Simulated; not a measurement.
**C6H2MoO6 (Mo(C(OH)H)(CO)5): density, localisation and related maps**

```xyz
15

Mo   -0.0431   -0.0489   -0.4352
C    -0.0464   -0.0452    1.6572
O     0.6734    0.7424    2.4381
H    -0.6780   -0.7292    2.2694
H     0.5144    0.5724    3.3829
C    -0.0685   -0.0835   -2.5067
O    -0.0776   -0.0974   -3.6569
C     2.0100   -0.0083   -0.4209
O     3.1590    0.0286   -0.3937
C    -2.0937   -0.0630   -0.3969
O    -3.2445   -0.0768   -0.3651
C     0.0087    2.0030   -0.4253
O     0.0511    3.1521   -0.4035
C    -0.0715   -2.0977   -0.3889
O    -0.0935   -3.2486   -0.3546
```

Geometry: r2SCAN-D4/def2-SVP; core potentials replace the inner electrons of Mo; not at a stationary point (largest force 1.4 eV/Å).

Computed with RKS PBE0-D4/def2-TZVP.

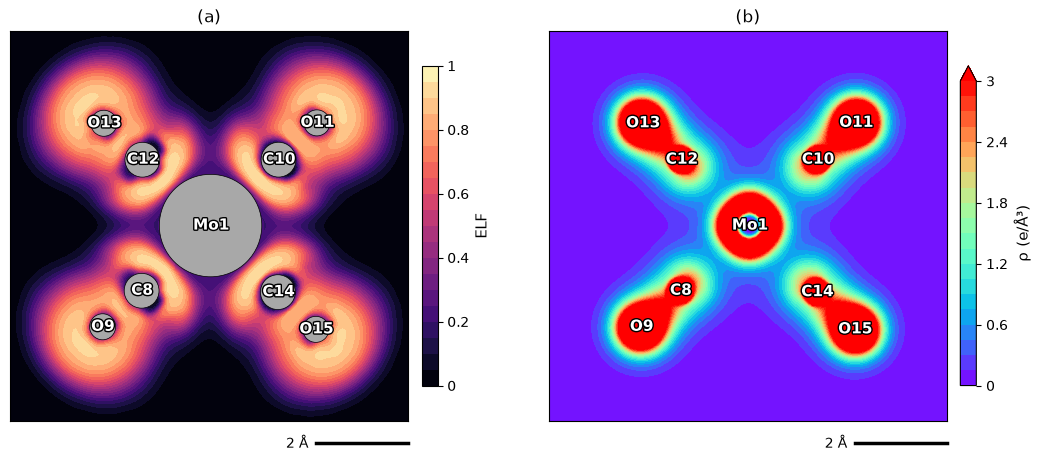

Figure 1. (a) electron localisation function; (b) electron density on the plane of atoms C8, Mo1 and C14. Grey discs cover the atomic cores in the ELF map.

Read the bonding off the picture.

Answer.
- The plane passes through Mo, C and O nuclei.
- C–O (1.15 Å): ρ is about 4 e/Å³ halfway; the ELF peaks at about 0.85 between the atoms (a multiple bond).
- C–Mo (2.05 Å): ρ is about 0.74 e/Å³ halfway; the ELF peaks at about 0.95 in the valence shell of C, 0.6 Å from its nucleus, and is about 0.20 at the midpoint.
- The ELF also peaks beside O15, O9, O11 and O13, away from the bonds: lone-pair regions.

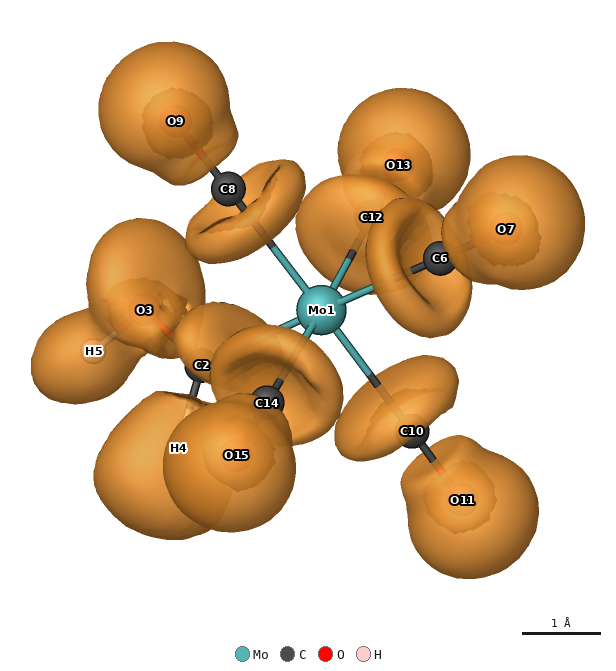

Figure 2. Isosurface of the electron localisation function at 0.75 (orange), seen at an oblique angle. Only the valence region is drawn (cores and ρ < 0.01 e/Å³ removed).

Identify the bonds, lone pairs and shells in this picture.

Answer. The ELF exceeds this value in one region around a hydrogen nucleus, six lobes of the valence shell of C pointing towards Mo (polar bonds), five regions on O in which the atom's valence shell and bonds are merged and one joined region spread over several atoms (H, O), in which their bonds and any lone pairs are merged.

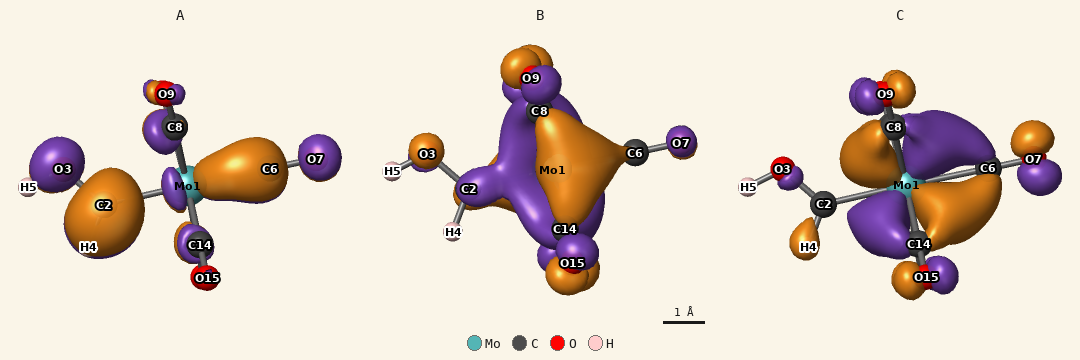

Figure 3. Three frontier orbitals at ±0.1 Å⁻³ᐟ² (orange and purple are the two phases), in no order.

Order the three orbitals by energy and name them.

Answer. B is the HOMO−1 (−6.82 eV). Its weight (Hirshfeld) is mainly on Mo1 (about 45 %), C10 (about 5 %), C14 (about 5 %) and C8 (about 5 %). C is the HOMO (−6.49 eV). Its weight (Hirshfeld) is mainly on Mo1 (about 50 %) and C6 (about 10 %). A is the LUMO (−2.40 eV). Its weight (Hirshfeld) is mainly on C2 (about 40 %), O3 (about 15 %), C6 (about 10 %) and Mo1 (about 10 %).

What is the HOMO–LUMO gap?

Answer. 4.09 eV between the orbital energies.

Time and hardware: the PBE0-D4/def2-TZVP single point behind this (15 atoms in its input) took 56 s of wall time on 4 threads of Intel Xeon at 2.5 GHz. The command was `dft run in.yaml --threads 4 --pin off --events-out ev --progress --plain --max-ram 9574MiB`. The host was shared with other jobs. The program was a development build.
